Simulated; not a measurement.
Single-point calculation, with input and output: Ir

System: Ir (2 atoms in the cell).
Method: DFT PBE, scalar-relativistic, plane waves, PAW, no spin polarisation.

The structure was built on a prototype by a generator; it need not be a known phase. It belongs to a series of runs on one base structure; here: the reference on a denser mesh. Figures and captions count atoms from 1; the log counts them from 0 in places.

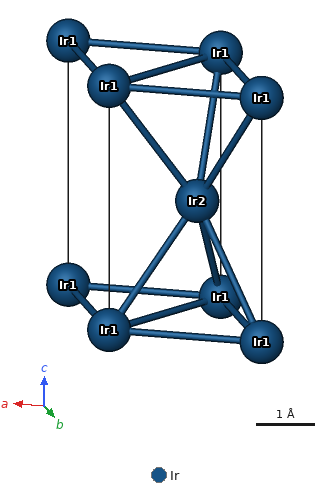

Figure 1. The input geometry (ball-and-stick view of the cell of the calculation, seen at an oblique angle; atoms are numbered from 1 in the order of the input). Near neighbours in the crystal (not all of them lie inside the picture): Ir has 12 Ir at 2.73 to 2.75 Å.

Input file
```yaml
crystal:
  lattice:
    - [2.7481083567, 0.0, 0.0]
    - [-1.3740541784, 2.3799316493, 0.0]
    - [0.0, 0.0, 4.4531624021]
  atoms:
    - { symbol: Ir, position: [0.0, 0.0, 0.0] }
    - { symbol: Ir, position: [0.3333333333, 0.6666666667, 0.5] }
basis:
  ecutwfc: 420
kpoints:
  mp_grid: { grid: [30, 30, 20] }
hamiltonian:
  xc: pbe
scf:
  occupations: { method: gaussian, width: 0.1 }
output:
  forces: true
  stress: true
  eigenvalues: true
```

Launched with:
```bash
dft run input.yaml --threads 1 --pin off --max-ram 2560MiB --backend cpu --events-out ev --progress --plain --runs-dir out
```

Output
```
Engine: dft, x86_64-unknown-linux-gnu
Pseudopotentials: kind: paw
Pseudopotential: Ir, paw, valence charge 17, recommended cutoff 420 eV (normal), Ir.paw
Functional definition: PBE
  parameter kappa = 0.804
  parameter beta = 0.06672455060314922
  exchange = pbe_x(kappa = kappa, mu = beta*pi^2/3)
  correlation = pbe_c(beta = beta)
Crystal: 2 atoms, lattice volume = 29.125 Å³
Basis set: ecut = 420 eV, 573 PW (Γ), exchange–correlation on 40×40×60 points (8 copies of the dense FFT grid, shifted against one another)
Bands: 21, of which v1, the nominal top of the filled ones, is band 17 counted from 1 (16 counted from 0)
Symmetry: 24 space group operations
Space group: P63/mmc (ITA 194), of the structure as read, at distance tolerance 3.1e-5 Å
k-points: 1001 of 18000
Non-local potential: Ir, projectors of the file, l = 0: 3, l = 1: 2, l = 2: 2, l = 3: 1
PAW form: soft (Blöchl's): semilocal exchange-correlation on the pseudo side does not see the compensation charge
PAW one-centre angular grid: Ir, 590 points (default); XC on 64 Gauss nodes
Initial density: superposition of atomic densities (neutral atoms: chi_scale 0, normalization atom), corrected by the library's trained network
Initial wavefunctions: pseudopotential atomic-orbital guess
Functional: x = pbe(κ = 0.804, μ = 0.2195149727645171), c = pbe(β = 0.06672455060314922)
SCF iter   1: F=—  HF=-23870.468022 eV  |F-HF|=—  |Δ(HF+E_count)|=         —  Δρ=8.37e-3  dr2=6.60e-3  ethr=1.77e-3  ⟨swp⟩=4.5  Hψ=80201  notcnv=0
preconditioner: auto → none  [metal: Δε(μ)=0.001 eV  Ē_g=7.784 eV  σ=0.100 eV  W_gap=0.00  n_scr=8 (ndim 8)  ℏωp=29.2 eV  f_vac=0.000  D(μ)=2.39/eV (n_scr^D=22)  sad-step TF]
SCF iter   2: F=—  HF=-23870.471906 eV  |F-HF|=—  |Δ(HF+E_count)|=   3.88e-3  Δρ=4.92e-3  dr2=2.37e-3  ethr=1.94e-5  ⟨swp⟩=2.2  Hψ=35010  notcnv=0
SCF iter   3: F=—  HF=-23870.473548 eV  |F-HF|=—  |Δ(HF+E_count)|=   1.64e-3  Δρ=2.67e-4  dr2=6.96e-6  ethr=6.98e-6  ⟨swp⟩=2.0  Hψ=29928  notcnv=0
SCF iter   4: F=—  HF=-23870.473534 eV  |F-HF|=—  |Δ(HF+E_count)|=   1.41e-5  Δρ=4.51e-5  dr2=3.84e-7  ethr=2.05e-8  ⟨swp⟩=2.0  Hψ=30752  notcnv=0
iter 5 did not close the SCF: its close was put off for the readings that it lacked (scf_convergence_deferred on its scf_iter line)
SCF iter   5: F=-23870.473534 eV  HF=-23870.473534 eV  |F-HF|=9.54e-9  |Δ(HF+E_count)|=   7.80e-8  Δρ=1.04e-5  dr2=1.73e-8  ethr=1.13e-9  ⟨swp⟩=2.0  Hψ=34165  notcnv=0
SCF iter   6: F=-23870.473534 eV  HF=-23870.473534 eV  |F-HF|=2.55e-11  |Δ(HF+E_count)|=   4.48e-9  Δρ=1.66e-6  dr2=1.98e-10  ethr=5.08e-11  ⟨swp⟩=2.4  Hψ=65342  notcnv=0
the search or the solves at the SCF's close seem to have found levels that the self-consistency loop had missed (the run counts 1). By its estimate they hold under 1e-12 electrons; where the run keeps them, the occupations were computed again with them
SCF 1 converged in 6 iterations: F = -23870.473534 eV  dr2 = 1.98e-10
  greatest PAW one-centre occupation: 1.000 electrons in one spin orbital (limit 2), on the Ir atom at site 1 (counted from 0), in its partial waves of l = 0
```

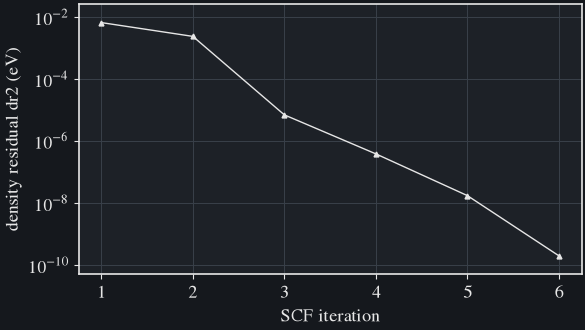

Figure 2. Convergence of the self-consistent field: density residual dr2 against the SCF iteration. The residual falls at every step.

```
SCF converged after 6 iterations
Free energy (F): -23870.473534 eV
Harris-Foulkes:  -23870.473534 eV  (|F-HF|=2.55e-11)
Internal energy: -23870.461523 eV  (E = F + TS)
E sigma→0 (E₀):  -23870.467528 eV
Entropy (-TS):   -0.012011 eV (-6.006 meV/atom)
Fermi energy:    25.024224 eV
--- Per-component energies (eV) ---
  E_band       = -191.229317
  E_kinetic    = 1244.828421
  E_local      = -2194.853375  (includes V_loc(G=0)·N_el)
  E_nonlocal   = 145.083936
  E_hartree    = 838.451204
  E_xc         = -535.530954
  E_vxc        = -599.650217  (∫ρ·V_xc dr)
  E_paw        = -18446.670979  (= ΣΔE_a)
  E_vpaw       = -463.540457  (= ΣTr[D̂ρ^β])
  E_aug_tail   = 0.000111  (compensation charges beyond the density's cutoff)
  E_ewald      = -4921.769887
  E_smearing   = -0.012011  (= −TS)
  E_closure    = -0.000000  (closes the sum)
  Σ components = -23870.473534   (vs F -23870.473534, Δ=0.00e0)
--- Forces (eV/Å), atoms counted from 1 ---
  atom   1  Ir     0.00000000    -0.00000000    -0.00000000
  atom   2  Ir    -0.00000000     0.00000000     0.00000000
  max |Σ_I F_I| component: 1.85e-17 eV/Å
--- Stress (GPa, compression-positive) ---
       -0.085899      -0.000000       0.000000
       -0.000000      -0.085899       0.000000
        0.000000       0.000000       0.225022
  P = ⅓ Tr σ = 0.0177 GPa (0.177 kbar)
--- Band table (eV; the first three rows and the last of 1001) ---
  k-point 0: bands = ["-67.8679", "-67.8082", "-25.1145", "-24.4828", "-24.4828", "-24.3882", "-24.3772", "-24.3772", "14.0814", "17.1190", "21.2341", "21.3253", "21.3253", "21.9575", "21.9575", "22.7205", "22.7205", "24.2598", "25.2817", "25.2817", "31.8526"]
  k-point 1: bands = ["-67.8675", "-67.8085", "-25.1102", "-24.4822", "-24.4822", "-24.3928", "-24.3778", "-24.3778", "14.1091", "17.1208", "21.2210", "21.3108", "21.3108", "21.9427", "21.9427", "22.7565", "22.7565", "24.1465", "25.2816", "25.2816", "32.0066"]
  k-point 2: bands = ["-67.8664", "-67.8096", "-25.0973", "-24.4803", "-24.4803", "-24.4067", "-24.3798", "-24.3798", "14.1919", "17.1249", "21.1825", "21.2729", "21.2729", "21.8998", "21.8998", "22.8584", "22.8584", "23.8352", "25.2795", "25.2795", "32.4410"]
  k-point 1000: bands = ["-67.7965", "-67.7965", "-24.9558", "-24.9558", "-24.8001", "-24.8001", "-24.5195", "-24.5195", "18.9303", "18.9303", "19.7599", "19.7599", "21.0078", "21.0078", "22.7076", "22.7076", "25.3117", "25.3117", "31.9868", "31.9868", "32.5908"]
```

Summary

| quantity | value |
| --- | --- |
| outcome | converged |
| space group (tolerance 0.01 Å) | P6₃/mmc (194) |
| electrons treated | 34 |
| free energy | −23870.4735 eV |
| Fermi energy | 25.024 eV |
| gap on the k-point mesh | none (metallic) |
| pressure | 0.02 GPa |
| largest force (length of the vector) | under 0.001 eV/Å |
| hardware | 1 thread of AMD EPYC (Zen 3), 189 GiB of memory available, shared host |
| wall time | 66 s |
| peak memory | 0.73 GiB |

Spin–orbit coupling is left out, which matters for Ir.
